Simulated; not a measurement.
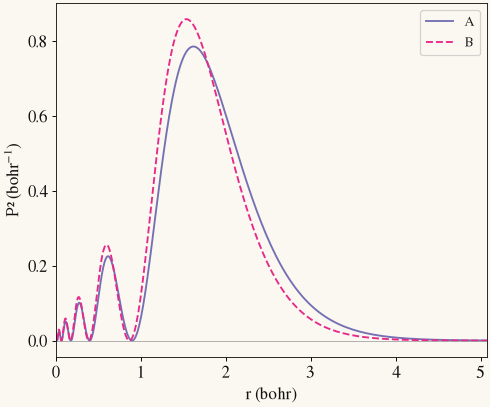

Two nuclei with the same 85 electrons, [Xe] 4f14 5d10 6s2 6p5 (6p1/2: 2, 6p3/2: 3), were computed: Z = 86.25 with 85 electrons; Z = 87.5 with 85 electrons. The calculation used the in-house radial solver at this level: Dirac Kohn-Sham, LDA (Slater exchange, Perdew-Wang correlation), spin-unpolarised, spherical densities, finite nucleus.

The plot shows P² of the 6s orbital in both runs (large components where relativistic).

Which curve belongs to which run?

Answer. A is Z = 86.25 with 85 electrons (⟨r⟩ = 1.81 bohr, eigenvalue −33.8 eV); B is Z = 87.5 with 85 electrons (⟨r⟩ = 1.69 bohr, eigenvalue −50.8 eV). The larger nuclear charge pulls the orbital in.

Of two timed runs behind this, the shorter took 0.22 s of wall time and the longer 0.23 s, on one thread (processor not recorded).
